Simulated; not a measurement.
**Single-point calculation, with input and output: BAs**

System: BAs (Fm-3m, 2 atoms in the cell).
Method: DFT, PBE, PAW with the program's default frozen-core files, scalar-relativistic, no spin polarisation.

Its volume is 0.93 times that of the source entry. It belongs to a series of runs on one base structure; here: volume scaled by 0.93, to set the pressure. Figures and captions count atoms from 1; the log counts them from 0 in places.

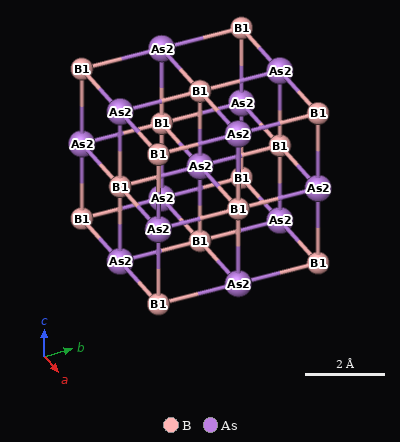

**Figure 1.** The structure (ball-and-stick view of the cell 4 times as large as that of the calculation, set on its symmetry axes, seen at an oblique angle; atoms are numbered from 1 in the order of the input). Near neighbours in the crystal (not all of them lie inside the picture): B has 6 As at 2.25 Å; As has 6 B at 2.25 Å.

## The input
```yaml
crystal:
  lattice:
    - [0.0, 2.2519744699, 2.2519744699]
    - [2.2519744699, 0.0, 2.2519744699]
    - [2.2519744699, 2.2519744699, 0.0]
  atoms:
    - { symbol: B, position: [0.0, 0.0, 0.0] }
    - { symbol: As, position: [0.5, 0.5, 0.5] }
kpoints:
  mp_grid: { grid: [16, 16, 16] }
scf:
  occupations: { method: fermi_dirac, width: 0.1 }
hamiltonian:
  xc: pbe
  pseudopotentials: { kind: paw }
output:
  forces: true
  stress: true
  eigenvalues: true
  write_density: true
  write_potential: true
  elf: true
  volumetric_format: npy
```

Run on 1 thread of Intel Xeon (Granite Rapids), 64 GiB of memory available, shared host.

Run as:
```bash
dft run input.yaml --threads 1 --pin off --max-ram 3584MiB --backend cpu --events-out ev --progress --plain --runs-dir out
```

## What the program printed
```
Engine: dft, x86_64-unknown-linux-gnu
Pseudopotentials: kind: paw
Pseudopotential: B, paw, valence charge 3, recommended cutoff 420 eV (normal), B.paw
Pseudopotential: As, paw, valence charge 15, recommended cutoff 420 eV (normal), As.paw
Functional definition: PBE
  parameter kappa = 0.804
  parameter beta = 0.06672455060314922
  exchange = pbe_x(kappa = kappa, mu = beta*pi^2/3)
  correlation = pbe_c(beta = beta)
Crystal: 2 atoms, lattice volume = 22.841 Å³
Basis set: ecut = 420 eV, 459 PW (Γ), exchange–correlation on 48×48×48 points (8 copies of the dense FFT grid, shifted against one another)
Bands: 13, of which v1, the nominal top of the filled ones, is band 9 counted from 1 (8 counted from 0)
Symmetry: 48 space group operations
Space group: Fm-3m (ITA 225), of the structure as read, at distance tolerance 2.8e-5 Å
k-points: 145 of 4096
Non-local potential: B, projectors of the file, l = 0: 2, l = 1: 2, l = 2: 1
Non-local potential: As, projectors of the file, l = 0: 2, l = 1: 2, l = 2: 3, l = 3: 1
PAW form: soft (Blöchl's): semilocal exchange-correlation on the pseudo side does not see the compensation charge
PAW one-centre angular grid: B, 110 points (default); XC on 64 Gauss nodes
PAW one-centre angular grid: As, 590 points (default); XC on 64 Gauss nodes
Initial density: superposition of atomic densities (neutral atoms: chi_scale 0, normalization atom), corrected by the library's trained network
Initial wavefunctions: pseudopotential atomic-orbital guess
Functional: x = pbe(κ = 0.804, μ = 0.2195149727645171), c = pbe(β = 0.06672455060314922)
SCF iter   1: F=—  HF=-5010.265357 eV  |F-HF|=—  |Δ(HF+E_count)|=         —  Δρ=2.05e-3  dr2=3.59e-4  ethr=1.77e-3  ⟨swp⟩=5.0  Hψ=9521  notcnv=0
preconditioner: auto → none  [metal: Δε(μ)=0.068 eV  Ē_g=12.506 eV  σ=0.100 eV  W_gap=0.17  n_scr=8 (ndim 8)  ℏωp=22.0 eV  f_vac=0.000  D(μ)=0.74/eV (n_scr^D=8)  sad-step TF]
SCF iter   2: F=—  HF=-5010.265384 eV  |F-HF|=—  |Δ(HF+E_count)|=   2.73e-5  Δρ=1.18e-3  dr2=1.32e-4  ethr=2.00e-6  ⟨swp⟩=2.4  Hψ=4067  notcnv=0
SCF iter   3: F=—  HF=-5010.265486 eV  |F-HF|=—  |Δ(HF+E_count)|=   1.02e-4  Δρ=4.46e-4  dr2=5.26e-5  ethr=7.35e-7  ⟨swp⟩=3.0  Hψ=3378  notcnv=0
SCF iter   4: F=—  HF=-5010.265470 eV  |F-HF|=—  |Δ(HF+E_count)|=   1.61e-5  Δρ=1.08e-4  dr2=1.77e-6  ethr=2.92e-7  ⟨swp⟩=3.0  Hψ=3255  notcnv=0
iter 5 did not close the SCF: its close was put off for the readings that it lacked (scf_convergence_deferred on its scf_iter line)
SCF iter   5: F=-5010.265470 eV  HF=-5010.265470 eV  |F-HF|=5.95e-9  |Δ(HF+E_count)|=   1.25e-7  Δρ=1.19e-5  dr2=1.06e-8  ethr=9.81e-9  ⟨swp⟩=3.0  Hψ=3241  notcnv=0
SCF iter   6: F=-5010.265470 eV  HF=-5010.265470 eV  |F-HF|=1.55e-11  |Δ(HF+E_count)|=   7.43e-9  Δρ=4.41e-7  dr2=1.95e-11  ethr=5.87e-11  ⟨swp⟩=3.9  Hψ=9120  notcnv=0
SCF 1 converged in 6 iterations: F = -5010.265470 eV  dr2 = 1.95e-11
  greatest PAW one-centre occupation: 0.999 electrons in one spin orbital (limit 2), on the As atom at site 1 (counted from 0), in its partial waves of l = 2
```

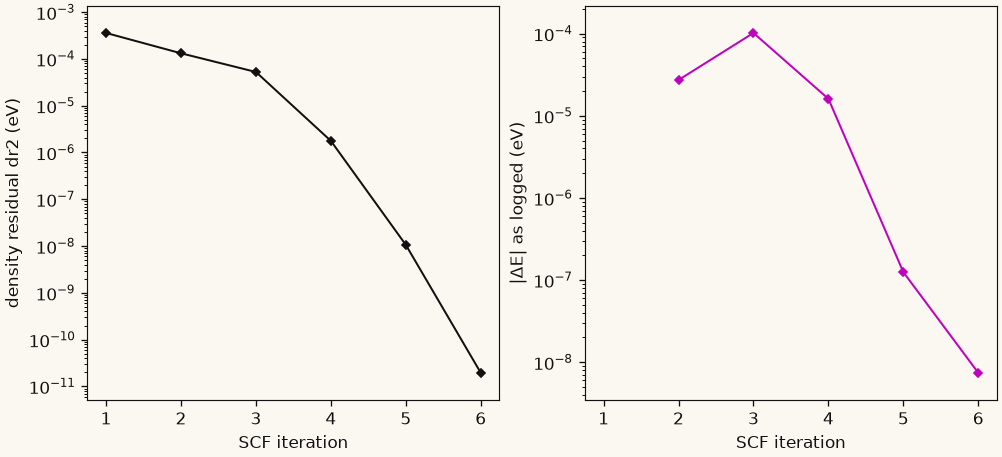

**Figure 2.** Convergence of the self-consistent field: density residual dr2 and size of the energy change against the SCF iteration. The residual falls at every step.

```
SCF converged after 6 iterations
Free energy (F): -5010.265470 eV
Harris-Foulkes:  -5010.265470 eV  (|F-HF|=1.55e-11)
Internal energy: -5010.241271 eV  (E = F + TS)
E sigma→0 (E₀):  -5010.253371 eV
Entropy (-TS):   -0.024199 eV (-12.099 meV/atom)
Fermi energy:    14.148020 eV
--- Per-component energies (eV) ---
  E_band       = -159.630005
  E_kinetic    = 151.032126
  E_local      = -1448.785387  (includes V_loc(G=0)·N_el)
  E_nonlocal   = -656.839701
  E_hartree    = 842.680670
  E_xc         = -111.856297
  E_vxc        = -118.263726  (∫ρ·V_xc dr)
  E_paw        = -1914.667505  (= ΣΔE_a)
  E_vpaw       = 227.865241  (= ΣTr[D̂ρ^β])
  E_aug_tail   = 0.000006  (compensation charges beyond the density's cutoff)
  E_ewald      = -1871.805183
  E_smearing   = -0.024199  (= −TS)
  E_closure    = 0.000000  (closes the sum)
  Σ components = -5010.265470   (vs F -5010.265470, Δ=0.00e0)
--- Forces (eV/Å), atoms counted from 1 ---
  atom   1  B     -0.00000000     0.00000000    -0.00000000
  atom   2  As     0.00000000     0.00000000     0.00000000
  max |Σ_I F_I| component: 9.29e-31 eV/Å
--- Stress (GPa, compression-positive) ---
       10.964344       0.000000      -0.000000
        0.000000      10.964344      -0.000000
        0.000000      -0.000000      10.964344
  P = ⅓ Tr σ = 10.9643 GPa (109.643 kbar)
--- Band table (eV; the first three rows and the last of 145) ---
  k-point 0: bands = ["-22.0033", "-22.0033", "-22.0033", "-22.0023", "-22.0023", "-2.5172", "14.1029", "14.1029", "14.1029", "18.6074", "22.3054", "22.3054", "22.3054"]
  k-point 1: bands = ["-22.0032", "-22.0031", "-22.0031", "-22.0021", "-22.0021", "-2.4382", "13.5256", "14.0933", "14.0933", "18.8677", "21.8503", "21.8503", "22.1408"]
  k-point 2: bands = ["-22.0038", "-22.0038", "-22.0028", "-22.0003", "-22.0003", "-2.2015", "12.1915", "14.0750", "14.0750", "19.2310", "20.8534", "20.8534", "21.7536"]
  k-point 144: bands = ["-22.0125", "-21.9988", "-21.9961", "-21.9961", "-21.9786", "3.6878", "6.9406", "7.2810", "7.2810", "17.4074", "18.8587", "23.6829", "23.6829"]
```

## File rho_z.tsv
```
# z_ang	rho[e/angstrom^3]
# format = dft-planar-average/11
# lattice	0.000000000	2.251974470	2.251974470
# lattice	2.251974470	0.000000000	2.251974470
# lattice	2.251974470	2.251974470	0.000000000
# sites	2
# site	5	0.000000000	0.000000000	0.000000000
# site	33	2.251974470	2.251974470	2.251974470
0.000000	3.299499e-1
0.132699	3.342408e-1
0.265398	3.457195e-1
0.398097	3.613610e-1
0.530795	3.803192e-1
0.663494	4.094255e-1
0.796193	4.681053e-1
0.928892	5.899290e-1
1.061591	8.128956e-1
1.194290	1.149563e0
1.326989	1.548017e0
1.459688	1.883762e0
1.592386	2.016500e0
1.725085	1.883762e0
1.857784	1.548017e0
1.990483	1.149563e0
2.123182	8.128956e-1
2.255881	5.899290e-1
2.388580	4.681053e-1
2.521278	4.094255e-1
2.653977	3.803192e-1
2.786676	3.613610e-1
2.919375	3.457195e-1
3.052074	3.342408e-1
```

## File v_z.tsv
```
# z_ang	v_es[eV]	v_tot[eV]
# format = dft-planar-average/11
# xc	pbe
# density_cutoff_ev	1680
# datasets	B=:simpson_from_first_knot:soft	As=:simpson_from_first_knot:soft
# lattice	0.000000000	2.251974470	2.251974470
# lattice	2.251974470	0.000000000	2.251974470
# lattice	2.251974470	2.251974470	0.000000000
# sites	2
# site	5	0.000000000	0.000000000	0.000000000
# site	33	2.251974470	2.251974470	2.251974470
0.000000	6.051849e0	-5.208565e0
0.132699	6.234493e0	-5.027262e0
0.265398	6.719740e0	-4.551937e0
0.398097	7.279882e0	-4.040038e0
0.530795	7.693027e0	-3.733963e0
0.663494	7.925069e0	-3.638060e0
0.796193	8.071327e0	-3.636802e0
0.928892	8.265647e0	-3.614854e0
1.061591	8.629091e0	-3.443903e0
1.194290	9.178508e0	-3.066956e0
1.326989	9.761112e0	-2.609396e0
1.459688	1.018969e1	-2.251052e0
1.592386	1.034761e1	-2.114414e0
1.725085	1.018969e1	-2.251052e0
1.857784	9.761112e0	-2.609396e0
1.990483	9.178508e0	-3.066956e0
2.123182	8.629091e0	-3.443903e0
2.255881	8.265647e0	-3.614854e0
2.388580	8.071327e0	-3.636802e0
2.521278	7.925069e0	-3.638060e0
2.653977	7.693027e0	-3.733963e0
2.786676	7.279882e0	-4.040038e0
2.919375	6.719740e0	-4.551937e0
3.052074	6.234493e0	-5.027262e0
```

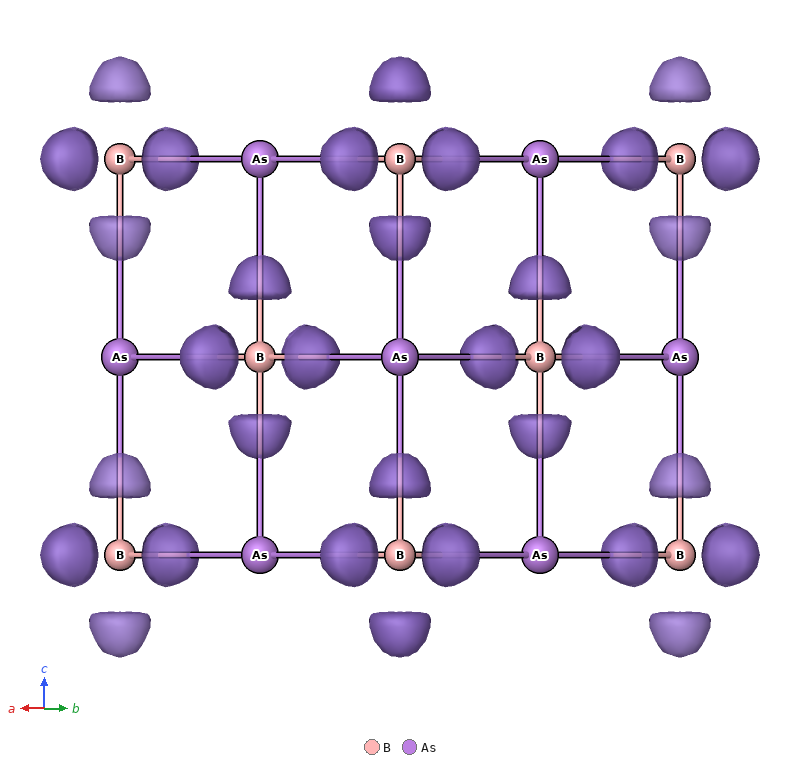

**Figure 3.** Isosurface of the electron localisation function at 0.7 (purple), seen along [110]. Core shells and regions of very low density are left out. Sticks mark near contacts. The outline is the cell set on symmetry axes. Values along the shortest contacts: In a PAW calculation such maps are meaningful between the atoms, not at the nuclei.

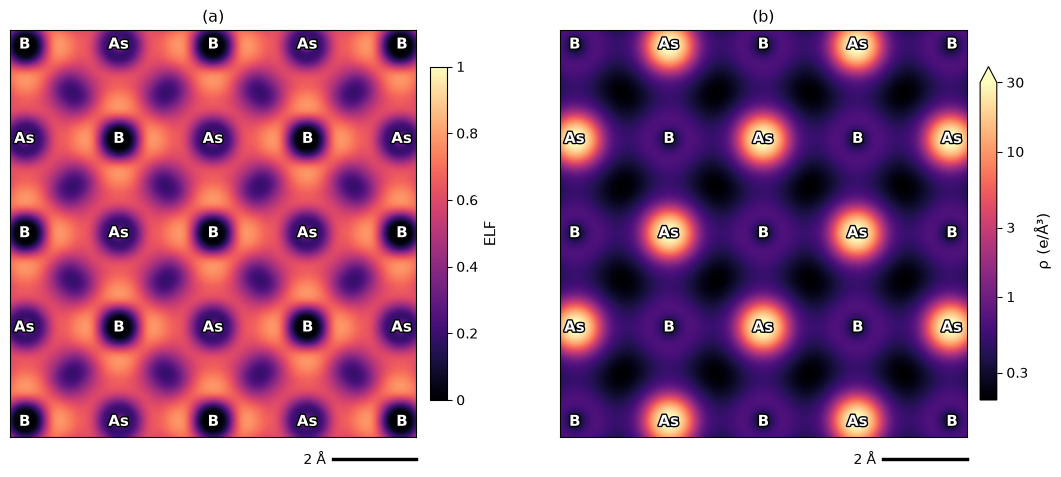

**Figure 4.** (a) ELF; (b) valence charge density (pseudo) on the (010) plane of the conventional cell. Atoms in the plane: B and As. Away from the nuclei the density in this plane falls to 0.19 e/Å³ at its lowest.

## Results in brief

| quantity | value |
| --- | --- |
| outcome | converged |
| space group (tolerance 0.01 Å) | Fm-3m (225) |
| electrons treated | 18 |
| free energy | −5010.2655 eV |
| Fermi energy | 14.148 eV |
| pressure | 10.96 GPa |
| largest force (length of the vector) | under 0.001 eV/Å |
| wall time | 1.9 s |
| peak memory | 0.39 GiB |

## Notes

The cell is under a pressure of 11.0 GPa at this level, so it is not at its equilibrium volume.
